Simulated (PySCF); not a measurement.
# What a change does: NMR shielding calculation on C₂H₅F₃Si

System: C₂H₅F₃Si, SMILES FC(F)(F)C[SiH3].
Method of the first run: GIAO PBE0/6-31G NMR shielding, non-relativistic, gas phase (PySCF 2.14.0).

The geometry comes from this level: PBE0-D3(BJ)/def2-SVP. Text and figures count atoms from 1; the logs count them from 0 in places.

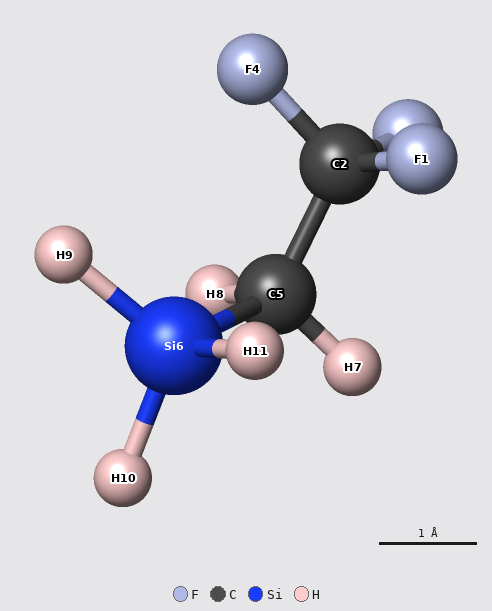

Fig. 1: The structure (ball-and-stick view, seen at a tilt; atoms are numbered from 1 in the order of the input). Bond lengths as drawn: C–C 1.50 Å, C–F 1.34 Å, C–H 1.10 Å, C–Si 1.90 Å and H–Si 1.49 Å.

The input, the first run:
```
{"job": {"kind": "nmr", "xc": "PBE0", "basis": "6-31G", "pop": true}, "charge": 0, "multiplicity": 1}
F     -1.168908     1.531911    -0.717190
C     -1.352122     0.332355    -0.150523
F     -2.458831    -0.191913    -0.689462
F     -1.606520     0.541188     1.147731
C     -0.160396    -0.560059    -0.343387
Si     1.470029     0.064571     0.401937
H     -0.024627    -0.713329    -1.425055
H     -0.399808    -1.541910     0.093304
H      1.352917     0.190108     1.882837
H      2.518121    -0.945189     0.069810
H      1.843320     1.381531    -0.188411
```

The first line tells a small driver script what to run in PySCF; the rest is the geometry in Å.

Hardware: 1 CPU thread, shared host.

Output (the first run):
```
coarse grid: 10160 points
cycle   1  E = -667.4611662353  dE =  8.242e-01  |g| = 8.650e-01  |ddm| = 2.938e+00
cycle   2  E = -667.3389605899  dE =  1.222e-01  |g| = 1.254e+00  |ddm| = 1.564e+00
cycle   3  E = -667.6153241961  dE = -2.764e-01  |g| = 5.357e-02  |ddm| = 8.767e-01
cycle   4  E = -667.6159165868  dE = -5.924e-04  |g| = 2.494e-02  |ddm| = 6.551e-02
cycle   5  E = -667.6160692597  dE = -1.527e-04  |g| = 1.773e-03  |ddm| = 2.568e-02
cycle   6  E = -667.6160704432  dE = -1.183e-06  |g| = 3.536e-04  |ddm| = 3.392e-03
final grid: 96016 points
cycle   7  E = -667.6022748922  dE = -1.191e-05  |g| = 6.974e-03  |ddm| = 1.417e-02
cycle   8  E = -667.6022666233  dE =  8.269e-06  |g| = 9.720e-03  |ddm| = 1.293e-02
cycle   9  E = -667.6022848210  dE = -1.820e-05  |g| = 2.586e-04  |ddm| = 7.374e-03
cycle  10  E = -667.6022848350  dE = -1.400e-08  |g| = 1.079e-04  |ddm| = 3.161e-04
cycle  11  E = -667.6022848374  dE = -2.391e-09  |g| = 2.742e-05  |ddm| = 1.064e-04
cycle  12  E = -667.6022848375  dE = -1.537e-10  |g| = 5.962e-06  |ddm| = 2.649e-05
converged SCF energy = -667.6022848375

GIAO shielding tensors (ppm)
atom      isotropic    diamagn.    paramagn.     s11        s22        s33       span
  0 F      264.358     475.555    -211.197    177.258    268.412    347.403    170.145
  1 C       69.055     239.887    -170.832     62.817     69.969     74.378     11.560
  2 F      258.145     472.692    -214.548    173.624    258.702    342.108    168.484
  3 F      264.327     475.604    -211.277    176.698    268.525    347.759    171.060
  4 C      182.460     252.625     -70.165    166.511    170.356    210.514     44.003
  5 Si     492.519     880.572    -388.053    474.101    478.819    524.636     50.535
  6 H       31.192      29.816       1.375     26.072     30.225     37.278     11.206
  7 H       31.178      29.812       1.367     26.065     30.236     37.235     11.170
  8 H       28.762      28.518       0.244     24.919     27.325     34.041      9.123
  9 H       29.070      28.620       0.450     25.490     26.811     34.910      9.420
 10 H       28.757      28.509       0.248     24.908     27.363     33.999      9.091
```

For the second run the input was changed thus:
```diff
-"basis": "6-31G"
+"basis": "STO-3G"
```

Predict how the results change.

The total energy of the second run is 5298.6 kcal/mol higher, which measures the change of settings and not a stability. The HOMO goes from −9.93 to −5.69 eV. The LUMO goes from 0.98 to 7.67 eV. The dipole moment goes from 2.40 to 1.31 D. Of all shieldings, the largest change is that of F3, by +138.2 ppm. The SCF takes 11 iterations against 12. The basis functions go from 68 to 39.

Output (the second run):
```
coarse grid: 10160 points
cycle   1  E = -659.0386485636  dE =  6.111e-01  |g| = 7.329e-01  |ddm| = 3.938e+00
cycle   2  E = -659.0754194484  dE = -3.677e-02  |g| = 7.000e-01  |ddm| = 1.774e+00
cycle   3  E = -659.2112044619  dE = -1.358e-01  |g| = 3.108e-02  |ddm| = 8.428e-01
cycle   4  E = -659.2114662854  dE = -2.618e-04  |g| = 1.321e-02  |ddm| = 6.024e-02
cycle   5  E = -659.2115199479  dE = -5.366e-05  |g| = 1.208e-03  |ddm| = 2.004e-02
cycle   6  E = -659.2115205054  dE = -5.575e-07  |g| = 2.869e-04  |ddm| = 2.522e-03
final grid: 96016 points
cycle   7  E = -659.1583756980  dE = -5.307e-06  |g| = 3.283e-03  |ddm| = 1.039e-02
cycle   8  E = -659.1583757771  dE = -7.908e-08  |g| = 3.264e-03  |ddm| = 8.544e-03
cycle   9  E = -659.1583789506  dE = -3.173e-06  |g| = 7.117e-05  |ddm| = 4.310e-03
cycle  10  E = -659.1583789524  dE = -1.801e-09  |g| = 2.758e-05  |ddm| = 1.590e-04
cycle  11  E = -659.1583789526  dE = -2.581e-10  |g| = 4.757e-06  |ddm| = 4.453e-05
converged SCF energy = -659.1583789526

GIAO shielding tensors (ppm)
atom      isotropic    diamagn.    paramagn.     s11        s22        s33       span
  0 F      399.015     455.184     -56.169    356.271    403.564    437.209     80.938
  1 C      136.830     254.384    -117.554    117.893    143.561    149.035     31.142
  2 F      396.300     453.202     -56.902    352.624    403.116    433.161     80.538
  3 F      398.896     455.240     -56.344    356.187    403.429    437.071     80.884
  4 C      228.024     246.929     -18.905    218.213    219.523    246.336     28.123
  5 Si     582.973     868.509    -285.536    561.191    568.352    619.378     58.187
  6 H       32.111      31.229       0.882     25.930     29.867     40.538     14.608
  7 H       32.106      31.224       0.882     25.936     29.869     40.512     14.576
  8 H       30.744      30.888      -0.144     26.623     28.844     36.765     10.141
  9 H       30.798      30.344       0.454     26.838     28.024     37.531     10.693
 10 H       30.747      30.910      -0.163     26.607     28.900     36.734     10.127
```

The two runs side by side:

```tsv
quantity	the first run	the second run
outcome	converged	converged
total energy (hartree)	−667.602285	−659.158379
HOMO (eV)	−9.93	−5.69
LUMO (eV)	0.98	7.67
dipole moment (D)	2.40	1.31
shielding of F1 (ppm)	264.4	399.0
shielding of C2 (ppm)	69.1	136.8
shielding of F3 (ppm)	258.1	396.3
shielding of F4 (ppm)	264.3	398.9
shielding of C5 (ppm)	182.5	228.0
shielding of Si6 (ppm)	492.5	583.0
shielding of H11 (ppm)	28.8	30.7
SCF iterations	12	11
basis functions	68	39
wall time (shared host)	5.2 s	2.7 s
```
